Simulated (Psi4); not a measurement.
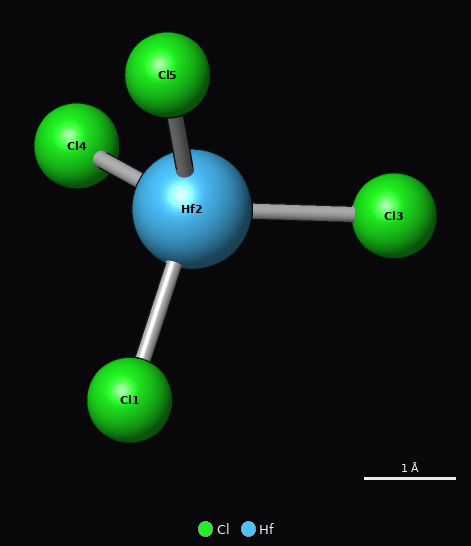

*The input geometry (ball-and-stick view, seen at a tilt; atoms are numbered from 1 in the order of the input). Sticks mark near contacts.*

Bond lengths as drawn: Cl–Hf 2.32 Å.

# Run report: HfCl4, single-point calculation

System: HfCl4, SMILES [Cl][Hf]([Cl])([Cl])[Cl].
Method: B3LYP/def2-SVP, RKS, dispersion D3(BJ), core potentials def2 (Psi4 1.11).

The geometry comes from this level: PBE0-D4/def2-TZVP.

**The input (input.inp)**
```
memory 1.6 GB

molecule geom {
  0 1
  Cl    -0.049920    -0.218520     2.307050
  Hf     0.000120    -0.000030     0.000030
  Cl     1.506260    -1.521760    -0.888040
  Cl    -2.112190    -0.411630    -0.860750
  Cl     0.655730     2.151940    -0.558290
  symmetry c1
}

set globals {
  basis def2-SVP
}

energy_value = energy("b3lyp-d3(bj)")
```

Run as:
```bash
psi4 -i input.inp -o input.out -n 1
```

**Log**
```
Psi4 1.11 release

   => Loading Basis Set <=

    Name: DEF2-SVP
    Role: ORBITAL
    Keyword: BASIS

    !!!  WARNING: ECP capability is in beta. Please check occupations closely.  !!!

   => B3LYP-D3(BJ): Empirical Dispersion <=

        s6 =       1.000000
        s8 =       1.988900
        a1 =       0.398100
        a2 =       4.421100

         ---------------------------------------------------------
                                   SCF
                              RKS Reference
                        1 Threads,   1525 MiB Core
         ---------------------------------------------------------

  ==> Geometry <==

    Molecular point group: c1
    Full point group: C1

    Geometry (in Angstrom), charge = 0, multiplicity = 1:

       Center              X                  Y                   Z               Mass
    ------------   -----------------  -----------------  -----------------  -----------------
         CL          -0.049974396903    -0.218506400774     2.307036400774    34.968852682000
         HF           0.000065603097    -0.000016400774     0.000016400774   179.946557000000
         CL           1.506205603097    -1.521746400774    -0.888053599226    34.968852682000
         CL          -2.112244396903    -0.411616400774    -0.860763599226    34.968852682000
         CL           0.655675603097     2.151953599226    -0.558303599226    34.968852682000

  Running in c1 symmetry.

  Rotational constants: A =      0.03365  B =      0.03365  C =      0.03365 [cm^-1]
  Rotational constants: A =   1008.84222  B =   1008.77695  C =   1008.66601 [MHz]
  Nuclear repulsion =  428.719924123806209

  Charge       = 0
  Multiplicity = 1
  Electrons    = 80
  Nalpha       = 40
  Nbeta        = 40

  ==> Algorithm <==

  SCF Algorithm Type is DF.
  DIIS enabled.
  MOM disabled.
  Fractional occupation disabled.
  Guess Type is SAD.
  Energy threshold   = 1.00e-06
  Density threshold  = 1.00e-06
  Integral threshold = 1.00e-12

  ==> Primary Basis <==

  Basis Set: DEF2-SVP
    Blend: DEF2-SVP
    Number of shells: 44
    Number of basis functions: 104
    Number of Cartesian functions: 113
    Spherical Harmonics?: true
    Max angular momentum: 3

  Core potential: DEF2-SVP
    Number of shells: 4
    Number of ECP primitives: 10
    Number of ECP core electrons: 60
    Max angular momentum: 3

  ==> DFT Potential <==

   => LibXC <=

    Version 7.1.2

   => Composite Functional: B3LYP-D3BJ2B <=

    B3LYP-d3bj2b Hyb-GGA Exchange-Correlation Functional

    Deriv               =              1
    GGA                 =           TRUE
    Meta                =          FALSE

    Exchange Hybrid     =           TRUE
    MP2 Hybrid          =          FALSE

   => Exchange Functionals <=

    0.0800   Slater exchange
    0.7200         Becke 88

   => Exact (HF) Exchange <=

    0.2000               HF

   => Correlation Functionals <=

    0.1900   Vosko, Wilk & Nusair (VWN5_RPA)
    0.8100   Lee, Yang & Parr

   => LibXC Density Thresholds  <==

    XC_HYB_GGA_XC_B3LYP:  1.00E-15

   => Molecular Quadrature <=

    Radial Scheme          =       TREUTLER
    Pruning Scheme         =           NONE
    Nuclear Scheme         =       TREUTLER

    Blocking Scheme        =         OCTREE
    BS radius alpha        =              1
    Pruning alpha          =              1
    Radial Points          =             75
    Spherical Points       =            302
    Total Points           =         108489
    Total Blocks           =            939
    Max Points             =            255
    Max Functions          =             93
    Weights Tolerance      =       1.00E-15

   => Loading Basis Set <=

    Name: (DEF2-SVP AUX)
    Role: JKFIT
    Keyword: DF_BASIS_SCF

  ==> Integral Setup <==

  DFHelper Memory: AOs need 0.062 GiB; user supplied 0.911 GiB.
  SCF_SUBTYPE=INCORE selected. In-core MEM_DF algorithm will be used.
  Using in-core AOs.

  ==> MemDFJK: Density-Fitted J/K Matrices <==

    J tasked:                   Yes
    K tasked:                   Yes
    wK tasked:                   No
    Memory [MiB]:               933
    Algorithm:                 Core
    Schwarz Cutoff:           1E-12
    Mask sparsity (%):       7.5074
    Fitting Condition:        1E-10

   => Auxiliary Basis Set <=

  Basis Set: (DEF2-SVP AUX)
    Blend: DEF2-UNIVERSAL-JKFIT
    Number of shells: 197
    Number of basis functions: 739
    Number of Cartesian functions: 961
    Spherical Harmonics?: true
    Max angular momentum: 6

  Cached 100.0% of DFT collocation blocks in 0.206 [GiB].

  Minimum eigenvalue in the overlap matrix is 9.2711722332E-03.
  Reciprocal condition number of the overlap matrix is 2.3937337715E-03.
    Using symmetric orthogonalization.

  ==> Pre-Iterations <==

  SCF Guess: Superposition of Atomic Densities via on-the-fly atomic UHF (no occupation information).

   -------------------------
    Irrep   Nso     Nmo
   -------------------------
     A        104     104
   -------------------------
    Total     104     104
   -------------------------

  ==> Iterations <==

                           Total Energy        Delta E     RMS |[F,P]|

   @DF-RKS iter SAD: -1888.29525541818680   -1.88830e+03   0.00000e+00
   @DF-RKS iter   1: -1888.56199785843296   -2.66742e-01   4.11303e-03 DIIS/ADIIS
   @DF-RKS iter   2: -1888.46084476276496    1.01153e-01   5.83570e-03 DIIS/ADIIS
   @DF-RKS iter   3: -1888.63300083589888   -1.72156e-01   1.76012e-03 DIIS/ADIIS
   @DF-RKS iter   4: -1888.65393842447884   -2.09376e-02   1.96525e-04 DIIS/ADIIS
   @DF-RKS iter   5: -1888.65417600784258   -2.37583e-04   3.07044e-05 DIIS
   @DF-RKS iter   6: -1888.65418155333668   -5.54549e-06   1.12328e-05 DIIS
   @DF-RKS iter   7: -1888.65418241149723   -8.58161e-07   1.10042e-06 DIIS
   @DF-RKS iter   8: -1888.65418242149576   -9.99853e-09   3.76334e-07 DIIS
  Energy and wave function converged.

  ==> Post-Iterations <==

   Electrons on quadrature grid:
      Ntotal   =   80.0000077302 ; deviation = 7.730e-06

    Orbital Energies [Eh]
    ---------------------

    Doubly Occupied:

       1A   -101.522279     2A   -101.522241     3A   -101.522237
       4A   -101.522231     5A     -9.477815     6A     -9.477793
       7A     -9.477788     8A     -9.477782     9A     -7.241584
      10A     -7.241567    11A     -7.241550    12A     -7.241543
      13A     -7.239280    14A     -7.239273    15A     -7.239261
      16A     -7.239256    17A     -7.239252    18A     -7.239241
      19A     -7.239236    20A     -7.239231    21A     -2.554636
      22A     -1.398477    23A     -1.398474    24A     -1.398472
      25A     -0.837546    26A     -0.824103    27A     -0.824096
      28A     -0.824091    29A     -0.420453    30A     -0.398408
      31A     -0.398400    32A     -0.398396    33A     -0.382976
      34A     -0.382971    35A     -0.363810    36A     -0.363806
      37A     -0.363801    38A     -0.343990    39A     -0.343986
      40A     -0.343986

    Virtual:

      41A     -0.082765    42A     -0.082761    43A     -0.050945
      44A     -0.050944    45A     -0.050937    46A     -0.022129
      47A      0.039230    48A      0.039233    49A      0.039234
      50A      0.121041    51A      0.161551    52A      0.161564
      53A      0.161567    54A      0.197420    55A      0.197420
      56A      0.459509    57A      0.459517    58A      0.459524
      59A      0.510929    60A      0.510936    61A      0.510939
      62A      0.548495    63A      0.599602    64A      0.599605
      65A      0.599609    66A      0.639650    67A      0.639656
      68A      0.639661    69A      0.676128    70A      0.747927
      71A      0.747942    72A      0.747958    73A      0.751306
      74A      0.751318    75A      0.765268    76A      0.765278
      77A      0.777564    78A      0.777578    79A      0.777584
      80A      0.836410    81A      0.836412    82A      0.836421
      83A      0.867692    84A      0.867708    85A      0.867712
      86A      0.978735    87A      0.978749    88A      0.978756
      89A      1.087808    90A      1.087825    91A      1.087838
      92A      1.101705    93A      1.101949    94A      1.101970
      95A      1.101994    96A      1.128200    97A      1.128212
      98A      1.239323    99A      1.394945   100A      1.394978
     101A      1.394994   102A      1.565164   103A     70.988354
     104A    705.558115

    Final Occupation by Irrep:
              A
    DOCC [    40 ]
    NA   [    40 ]
    NB   [    40 ]

  @DF-RKS Final Energy: -1888.65418242149576

   => Energetics <=

    Nuclear Repulsion Energy =            428.7199241238062086
    One-Electron Energy =               -3475.6461309262617760
    Two-Electron Energy =                1254.2660336482758794
    DFT Exchange-Correlation Energy =     -95.9792910363707819
    Empirical Dispersion Energy =          -0.0147182309454793
    VV10 Nonlocal Energy =                  0.0000000000000000
    Total Energy =                      -1888.6541824214957614

Computation Completed

Properties will be evaluated at   0.000000,   0.000000,   0.000000 [a0]

Properties computed using the SCF density matrix

 Multipole Moments:

 ------------------------------------------------------------------------------------
     Multipole            Electronic (a.u.)      Nuclear  (a.u.)        Total (a.u.)
 ------------------------------------------------------------------------------------

 L = 1.  Multiply by 2.5417464519 to convert [e a0] to [Debye]
 Dipole X            :          0.0094358           -0.0093575            0.0000784
 Dipole Y            :         -0.0023082            0.0023394            0.0000312
 Dipole Z            :          0.0023635           -0.0023394            0.0000241
 Magnitude           :                                                    0.0000877

 ------------------------------------------------------------------------------------

	total time  =          5 seconds =       0.08 minutes

    Psi4 run time: 0:00:04.86
```

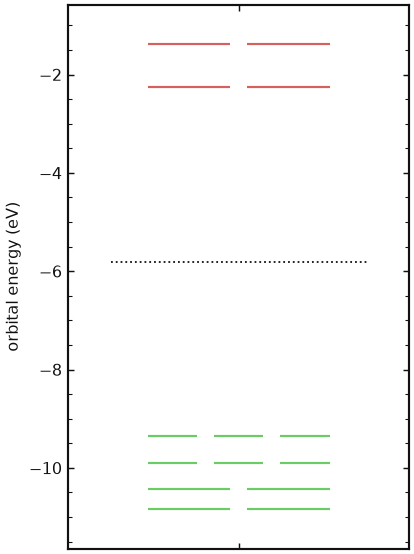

*Orbital energies near the frontier; the dotted line parts filled from empty levels, and levels within 0.02 eV of each other stand side by side.*

Highest filled −9.36 eV, lowest empty −2.25 eV, 7.11 eV apart.

**Key numbers**

| quantity | value |
| --- | --- |
| outcome | converged |
| total energy | −1888.654182 hartree |
| dispersion energy | −0.014718 hartree |
| basis functions | 104 |
| HOMO | −9.36 eV |
| LUMO | −2.25 eV |
| dipole moment | 0.00 D |
| hardware | 1 thread of Intel Xeon (Granite Rapids), 32 GiB of memory available, shared host |
| wall time | 6 s |
| peak memory | 0.5 GiB |
